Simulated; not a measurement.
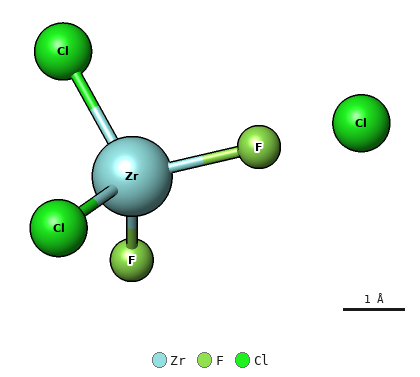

*The starting structure (ball-and-stick view, seen at a tilt). Sticks mark near contacts.*

Bond lengths as drawn: Cl–Zr 2.52 Å and F–Zr 1.98 to 2.23 Å.

**Run report: ZrCl3F2, geometry relaxation**

The run: geometry relaxation of ZrCl3F2, multiplicity 2. Method and program: UKS PBE0-D4/def2-SVP.

The input holds or restrains some coordinates. It belongs to a series of runs on one base structure; here: pulled along the bonds that form and break, towards end A.

### The input
```yaml
crystal:
  periodic: [false, false, false]
  atoms:
    - { symbol: Zr, position_ang: [0.0, 0.0, 0.0] }
    - { symbol: F, position_ang: [0.0, 0.0, 2.23] }
    - { symbol: Cl, position_ang: [2.3764, 0.0, -0.8392] }
    - { symbol: Cl, position_ang: [-1.1869, 2.0563, -0.8392] }
    - { symbol: F, position_ang: [-0.9326, -1.6157, -0.6593] }
    - { symbol: Cl, position_ang: [0.0, 0.0, 4.03] }
magnetization:
  spin_polarized: true
  initial_magnetization: 1
basis:
  gaussian: { orbitals: def2-SVP }
hamiltonian:
  xc: pbe0
  dispersion: d4
relax:
  f_tol: 0.15
  max_steps: 25
  restrain:
    - { distance: [1, 5], at: 2.7, k: 30.0 }
    - { distance: [0, 1], at: 1.98, k: 30.0 }
```

Run on 4 threads of Arm Neoverse V1, 24 GiB of memory available, shared host.

Command:
```bash
dft run input.yaml --threads 4 --pin off --max-ram 5120MiB --backend cpu --events-out ev --progress --plain --runs-dir out
```

### Output
```
The last accepted step is kept in [file] (removed where the run ends without a failure and the disk answers)
Engine: dft, aarch64-unknown-linux-gnu
Functional definition: PBE0
  parameter a = 0.25
  parameter kappa = 0.804
  parameter beta = 0.06672455060314922
  exchange = (1 - a)*pbe_x(kappa = kappa, mu = beta*pi^2/3) + a*exact_x
  correlation = pbe_c(beta = beta)
1136 factors; integrals over basis functions are off by at most 3.7e-4 eV
mean field evaluation 1: about -44246.9300 eV, gradient 3.5e1 eV
mean field evaluation 2: about -44029.3510 eV, gradient 2.0e2 eV
mean field evaluation 4: about -44252.0533 eV, gradient 1.0e1 eV
mean field evaluation 8: about -44252.7028 eV, gradient 5.5e-1 eV
mean field evaluation 16: about -44252.7042 eV, gradient 2.8e-4 eV
mean field -44252.70415840 eV, -1626.2568822608 hartree, gradient 1.7e-5 eV, S^2 0.753819; 2 other end points of the search recorded, 0 dependent functions left out
the calculation of the forces begins
reference -44252.70421893 eV, -1626.2568844854 hartree; 41, 40 occupied and 72, 73 virtual orbitals, 1136 factors
relax step   1: F+E_penalty+E_count = -44252.85051207 eV  Δ(F+E_penalty+E_count) = +0.000e0 eV  max|allowed force component| = 8.347e0 eV/Å  E_restraint = 13.08750000 eV  max|allowed force component, restraints' pulls added| = 4.285e1 eV/Å  Δτ_max = 0.0000 Å  (53 SCF iters, accepted)
  distance F 1 - Cl 5 = 1.8000 Å
  distance Zr 0 - F 1 = 2.2300 Å
these checks for a lower state are left out or cut short: starts, cluster_reference, orbital_swaps, neighbouring_geometries, increment
1136 factors; integrals over basis functions are off by at most 5.9e-4 eV
mean field evaluation 32: about -44254.7487 eV, gradient 2.9e-4 eV
mean field -44254.74871702 eV, -1626.3320184045 hartree, gradient 2.2e-5 eV, S^2 0.752233; 0 other end points of the search recorded, 0 dependent functions left out
the calculation of the forces begins
reference -44254.74877727 eV, -1626.3320206186 hartree; 41, 40 occupied and 72, 73 virtual orbitals, 1136 factors
relax step   2: F+E_penalty+E_count = -44254.89723377 eV  Δ(F+E_penalty+E_count) = -2.047e0 eV  max|allowed force component| = 4.255e0 eV/Å  E_restraint = 4.78218200 eV  max|allowed force component, restraints' pulls added| = 2.254e1 eV/Å  Δτ_max = 0.1948 Å  (50 SCF iters, accepted)
  distance F 1 - Cl 5 = 2.1373 Å
  distance Zr 0 - F 1 = 2.0268 Å
these checks for a lower state are left out or cut short: starts, cluster_reference, orbital_swaps, neighbouring_geometries, increment
1136 factors; integrals over basis functions are off by at most 7.0e-4 eV
mean field -44255.54851668 eV, -1626.3614104999 hartree, gradient 1.2e-5 eV, S^2 0.752252; 0 other end points of the search recorded, 0 dependent functions left out
the calculation of the forces begins
reference -44255.54857655 eV, -1626.3614127000 hartree; 41, 40 occupied and 72, 73 virtual orbitals, 1136 factors
relax step   3: F+E_penalty+E_count = -44255.69769836 eV  Δ(F+E_penalty+E_count) = -8.005e-1 eV  max|allowed force component| = 1.057e0 eV/Å  E_restraint = 0.59712912 eV  max|allowed force component, restraints' pulls added| = 5.616e0 eV/Å  Δτ_max = 0.1978 Å  (57 SCF iters, accepted)
  distance F 1 - Cl 5 = 2.5205 Å
  distance Zr 0 - F 1 = 1.8930 Å
these checks for a lower state are left out or cut short: starts, cluster_reference, orbital_swaps, neighbouring_geometries, increment
1137 factors; integrals over basis functions are off by at most 6.8e-4 eV
mean field -44255.62189426 eV, -1626.3641070762 hartree, gradient 7.2e-6 eV, S^2 0.752241; 0 other end points of the search recorded, 0 dependent functions left out
the calculation of the forces begins
reference -44255.62195416 eV, -1626.3641092774 hartree; 41, 40 occupied and 72, 73 virtual orbitals, 1137 factors
relax step   4: F+E_penalty+E_count = -44255.77126192 eV  Δ(F+E_penalty+E_count) = -7.356e-2 eV  max|allowed force component| = 1.562e0 eV/Å  E_restraint = 0.02456249 eV  max|allowed force component, restraints' pulls added| = 3.605e-1 eV/Å  Δτ_max = 0.1694 Å  (59 SCF iters, accepted)
  distance F 1 - Cl 5 = 2.6943 Å
  distance Zr 0 - F 1 = 1.9399 Å
these checks for a lower state are left out or cut short: starts, cluster_reference, orbital_swaps, neighbouring_geometries, increment
1137 factors; integrals over basis functions are off by at most 6.8e-4 eV
mean field evaluation 64: about -44255.6326 eV, gradient 2.4e-5 eV
mean field -44255.63263869 eV, -1626.3645019266 hartree, gradient 4.7e-7 eV, S^2 0.752241; 0 other end points of the search recorded, 0 dependent functions left out
the calculation of the forces begins
reference -44255.63269859 eV, -1626.3645041279 hartree; 41, 40 occupied and 72, 73 virtual orbitals, 1137 factors
relax step   5: F+E_penalty+E_count = -44255.78121849 eV  Δ(F+E_penalty+E_count) = -9.957e-3 eV  max|allowed force component| = 1.171e0 eV/Å  E_restraint = 0.02372790 eV  max|allowed force component, restraints' pulls added| = 4.374e-2 eV/Å  Δτ_max = 0.0292 Å  (99 SCF iters, accepted)
  distance F 1 - Cl 5 = 2.7001 Å
  distance Zr 0 - F 1 = 1.9402 Å
1137 factors; integrals over basis functions are off by at most 6.8e-4 eV
mean field evaluation 96: about -44255.6326 eV, gradient 1.0e-5 eV
```

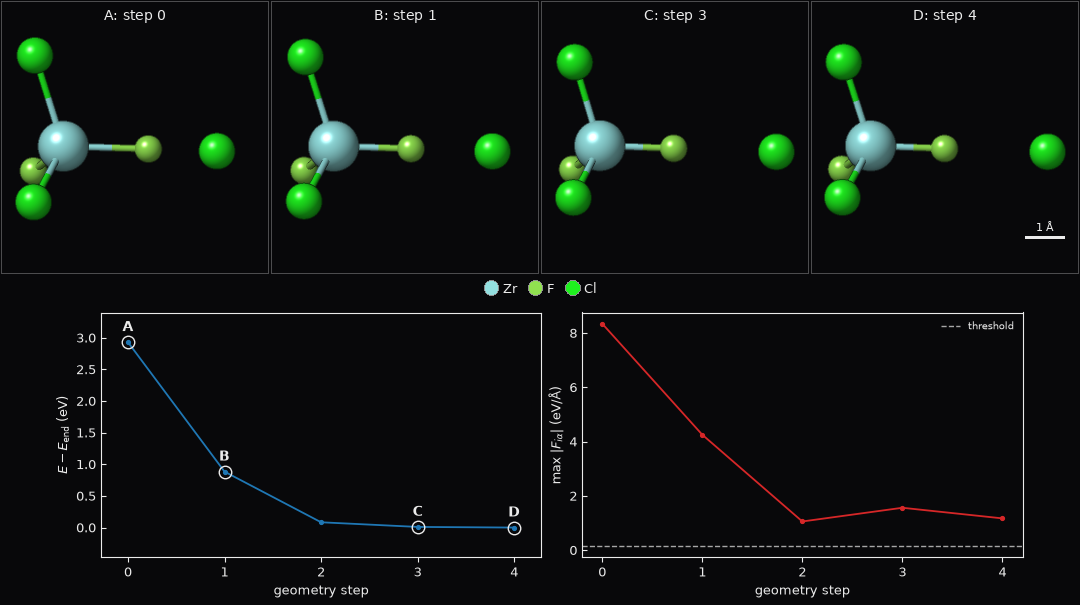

*Frames of the restrained relaxation (ball-and-stick view, seen at a tilt) above the curves, on which the letters mark them (the first geometry is step 0 here and step 1 in the log).*

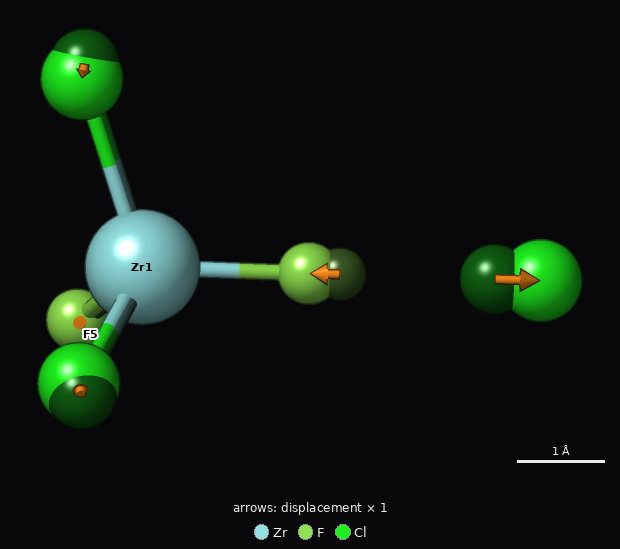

*Start (faint) and end (solid) with the displacements as orange arrows, at true length (ball-and-stick view, seen at a tilt). The two geometries are laid on each other by the best rigid fit.*

The energy falls by 2.931 eV in 4 geometry steps. The largest force component goes from 8.3 to 1.2 eV/Å. Cl6 moves most after the best rigid fit: 0.54 Å. By element the largest moves are Cl 0.54 Å, F 0.36 Å, Zr 0.08 Å. Among the contacts that change: Zr1–F2 2.230 → 1.940 Å, Zr1–Cl3 2.520 → 2.328 Å, Zr1–F5 1.979 → 1.880 Å. (Atoms are counted from 1 in the order of the input.)

```
mean field -44255.63263869 eV, -1626.3645019266 hartree, gradient 4.7e-7 eV, S^2 0.752241; 5 other end points of the search recorded, 0 dependent functions left out
the calculation of the forces begins
reference -44255.63269859 eV, -1626.3645041279 hartree; 41, 40 occupied and 72, 73 virtual orbitals, 1137 factors
Total energy: -44255.78127840 eV, -1626.3699643351 hartree
Atom 0 at     0.012798     0.021323    -0.071796 Å, force    -0.012277    -0.021304     1.149277 eV/Å
Atom 1 at    -0.003211    -0.005950     1.868174 Å, force     0.013583     0.023273    -1.170857 eV/Å
Atom 2 at     2.202174     0.016756    -0.864410 Å, force     0.006513    -0.003685     0.009746 eV/Å
Atom 3 at    -1.085668     1.915002    -0.864858 Å, force    -0.006528     0.003864     0.009697 eV/Å
Atom 4 at    -0.870684    -1.509132    -0.713026 Å, force    -0.002090    -0.003532    -0.002304 eV/Å
Atom 5 at     0.001491     0.002601     4.568216 Å, force     0.000800     0.001385     0.004440 eV/Å
Dipole moment:    -0.001880    -0.003241    -0.134241 e Å
```

### Trajectory as extended XYZ (Å, eV, eV/Å), 5 frames, from step=1 to step=5
```
6
Properties=species:S:1:pos:R:3:forces:R:3 step=1 energy=-44252.85051
Zr    0.0000    0.0000    0.0000   -0.1055  -0.2061   0.1947
F     0.0000    0.0000    2.2300   -0.0218  -0.0368  -8.3467
Cl    2.3764    0.0000   -0.8392   -2.3870  -0.0059   0.8776
Cl   -1.1869    2.0563   -0.8392    1.1819  -2.0601   0.8744
F    -0.9326   -1.6157   -0.6593    1.3251   2.2964   0.9964
Cl    0.0000    0.0000    4.0300    0.0073   0.0126   5.4035
6
Properties=species:S:1:pos:R:3:forces:R:3 step=2 energy=-44254.89723
Zr    0.0019    0.0030    0.0084    0.0405   0.0494   0.4478
F    -0.0004   -0.0006    2.0352   -0.0063  -0.0109  -4.2546
Cl    2.3366   -0.0001   -0.8244   -1.9895  -0.0059   0.7129
Cl   -1.1671    2.0219   -0.8244    0.9836  -1.7161   0.7096
F    -0.9142   -1.5839   -0.6451    0.9701   1.6808   0.7033
Cl    0.0001    0.0002    4.1725    0.0015   0.0027   1.6809
6
Properties=species:S:1:pos:R:3:forces:R:3 step=3 energy=-44255.69770
Zr    0.0079    0.0128   -0.0431    0.1812   0.2997  -0.7199
F     0.0002    0.0004    1.8498   -0.0014  -0.0025  -0.3985
Cl    2.2880   -0.0001   -0.8091   -1.0572  -0.0001   0.3409
Cl   -1.1431    1.9801   -0.8092    0.5243  -0.9081   0.3383
F    -0.8964   -1.5530   -0.6363    0.3522   0.6096   0.2092
Cl    0.0002    0.0003    4.3703    0.0008   0.0014   0.2301
6
Properties=species:S:1:pos:R:3:forces:R:3 step=4 energy=-44255.77126
Zr    0.0173    0.0288   -0.0945   -0.1598  -0.2632   1.5623
F     0.0039    0.0064    1.8453    0.0182   0.0306  -1.1615
Cl    2.2017    0.0105   -0.8395    0.3520   0.0073  -0.1569
Cl   -1.0910    1.9116   -0.8400   -0.1661   0.3027  -0.1548
F    -0.8735   -1.5141   -0.6886   -0.0451  -0.0785  -0.0931
Cl   -0.0015   -0.0026    4.5396    0.0007   0.0013   0.0042
6
Properties=species:S:1:pos:R:3:forces:R:3 step=5 energy=-44255.78122
Zr    0.0128    0.0213   -0.0718   -0.0123  -0.0213   1.1493
F    -0.0032   -0.0060    1.8682    0.0136   0.0233  -1.1709
Cl    2.2022    0.0168   -0.8644    0.0065  -0.0037   0.0097
Cl   -1.0857    1.9150   -0.8649   -0.0065   0.0039   0.0097
F    -0.8707   -1.5091   -0.7130   -0.0021  -0.0035  -0.0023
Cl    0.0015    0.0026    4.5682    0.0008   0.0014   0.0044
```

### Key numbers

- outcome: converged under the restraints of the input
- total energy: −44255.7813 eV
- mean-field energy: −44255.6327 eV
- ⟨S²⟩: 0.752
- largest force (length of the vector) at the end, held atoms and coordinates included: 1.171 eV/Å
- wall time: 39 s (CPU time 2.5 min)
- peak memory: 0.47 GiB
